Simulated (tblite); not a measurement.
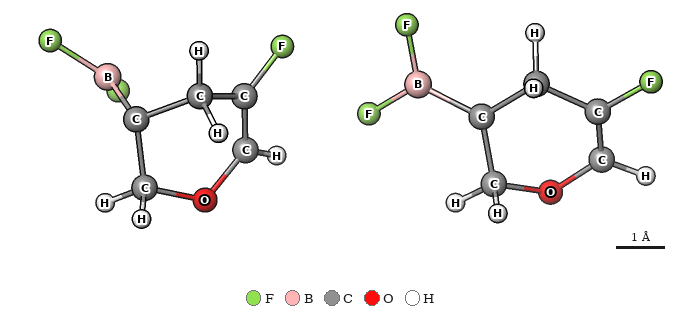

Two geometries of C$_{5}$H$_{5}$BF$_{3}$O (multiplicity 2), drawn at one scale. One is the start of a relaxation, the other its converged end. Style: ball-and-stick. Shown face on.

These are results of GFN2-xTB geometry optimisation, gas phase in tblite, not measurements. 

> Which of the two is the end point?

The right one is the relaxed one. The largest move after the best rigid fit is that of an F atom, 2.30 Å. Largest moves by element: F 2.30 Å, H 1.20 Å, B 0.75 Å, O 0.70 Å, C 0.56 Å. Among the contacts that change: B–F 1.458 → 1.329 Å, B–C 1.577 → 1.515 Å, C–O 1.404 → 1.352 Å, C–C 1.520 → 1.493 Å. Among the angles between lasting bonds that change: B–C–C 111.2° → 122.6°, B–C–C 112.6° → 122.7°, C–C–C 115.5° → 123.9°. Over 128 geometry steps the energy falls by 41.9 kcal/mol.

Timing: the GFN2-xTB geometry optimisation behind this (15 atoms in its input) took 0.69 s (wall time) on one thread of Arm Neoverse V2, with a peak memory of 0.18 GiB. The host was shared with other jobs, which can slow a run.
